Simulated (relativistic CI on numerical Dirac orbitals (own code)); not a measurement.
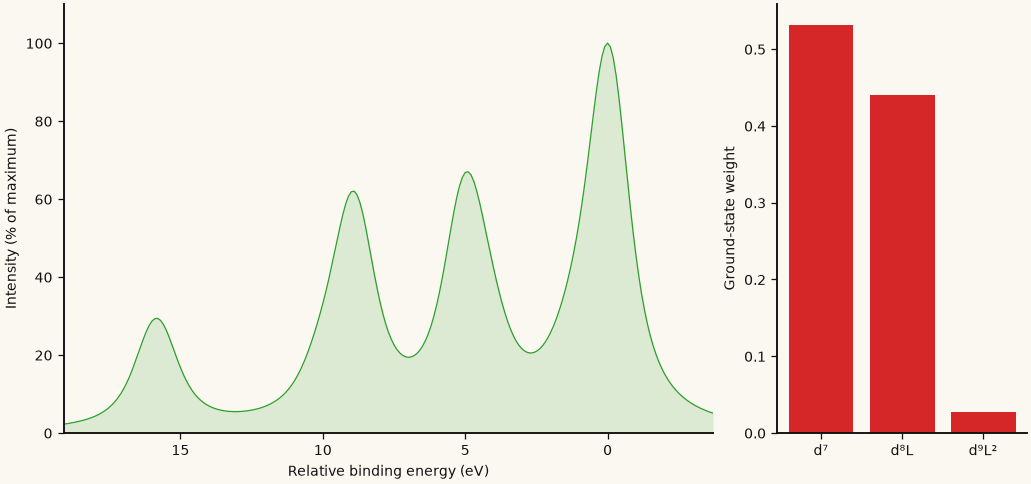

3s photoemission of nominal Co²⁺ (d⁷) with Δ = −0.3, U_dd = 6.2, U_pd = 7.5, 10Dq = −0.25 (ligand 0), V(eg) = 0.72, V(t2g) = −1.23 eV, final-state hopping scaled by 1. Charge-transfer multiplet model of a cubic metal–ligand cluster, up to 2 ligand holes (L), atomic integrals computed for Dirac–Coulomb–Breit ions and scaled by 0.7, 300 K, Voigt broadening (Lorentzian 1.4 eV, Gaussian 0.8 eV). Energies are counted from the highest peak in the lower part of the range.

Question: Describe the spectrum and the ground state.

Answer: The main maxima lie at 0.0 eV (100), 4.9 eV (67), 8.9 eV (62) and 15.8 eV (29), heights in % of the largest. The ground state is 53 % d⁷, 44 % d⁸L and 3 % d⁹L², with 7.50 d electrons and S = 1.50.

Limits of the model: exchange splitting of an s hole is too large without intra-shell correlation.
